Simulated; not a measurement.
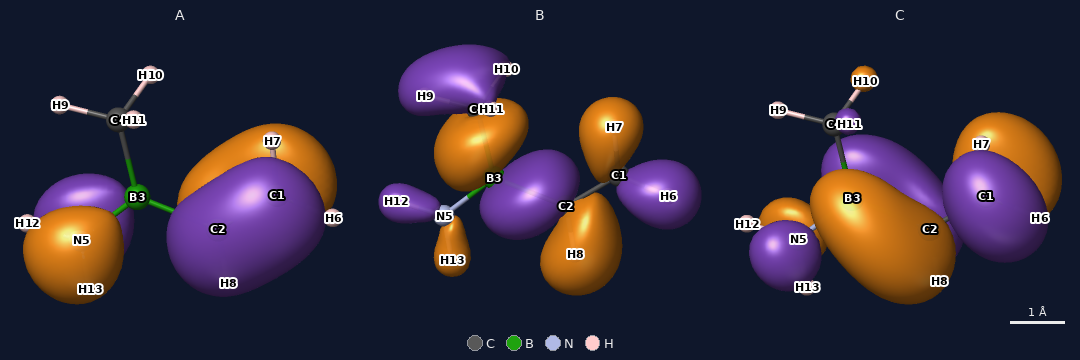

C₃H₈BN (SMILES C=CB(C)N). Three frontier orbitals at ±0.1 Å⁻³ᐟ² (orange and purple are the two phases), in no order.

Geometry: PBE0-D4/def2-TZVP.

These are results of RKS PBE0-D4/def2-TZVPP, not measurements.

Input file:

```
crystal:
  periodic: [false, false, false]
  atoms:
    - {symbol: C, position_ang: [-2.032450, 0.284437, 0.252529]}
    - {symbol: C, position_ang: [-1.003081, 0.492821, -0.566962]}
    - {symbol: B, position_ang: [0.461353, 0.037700, -0.265172]}
    - {symbol: C, position_ang: [0.852963, -0.714629, 1.063606]}
    - {symbol: N, position_ang: [1.440580, 0.321510, -1.223252]}
    - {symbol: H, position_ang: [-3.042480, 0.609850, 0.020335]}
    - {symbol: H, position_ang: [-1.903317, -0.227918, 1.202077]}
    - {symbol: H, position_ang: [-1.214988, 1.015208, -1.502190]}
    - {symbol: H, position_ang: [1.913097, -0.975917, 1.116763]}
    - {symbol: H, position_ang: [0.278529, -1.639736, 1.175879]}
    - {symbol: H, position_ang: [0.619504, -0.104323, 1.942101]}
    - {symbol: H, position_ang: [2.407078, 0.066972, -1.114356]}
    - {symbol: H, position_ang: [1.243513, 0.799227, -2.086358]}
basis:
  gaussian: {orbitals: def2-TZVPP}
hamiltonian: {xc: pbe0, dispersion: d4}
output: {orbitals: {seedname: orbitals}}
```

Command:

```sh
dft run in.yaml --threads 4 --pin off --events-out ev --progress --plain --max-ram 10444MiB
```

Question: Which picture is the HOMO−1, the HOMO and the LUMO?

Answer: B is the HOMO−1 (−8.42 eV). By Hirshfeld shares it lies mainly on C2 (about 25 %), C4 (about 20 %), B3 (about 20 %), H8 (about 10 %) and C1 (about 5 %). A is the HOMO (−7.43 eV). By Hirshfeld shares it lies mainly on C1 (about 35 %), C2 (about 30 %) and N5 (about 20 %); π-bonding across C1–C2. C is the LUMO (−0.52 eV). It lies mainly on C1 (about 30 %), C2 (about 25 %), B3 (about 20 %) and N5 (about 10 %).

Question: What is the HOMO–LUMO gap?

Answer: 6.91 eV between the orbital energies.

Cost: the PBE0-D4/def2-TZVPP single point behind this (13 atoms in its input) took 2.7 s on 4 threads of Arm Neoverse V1. The host was shared, so the time is rough. The program was a development build.
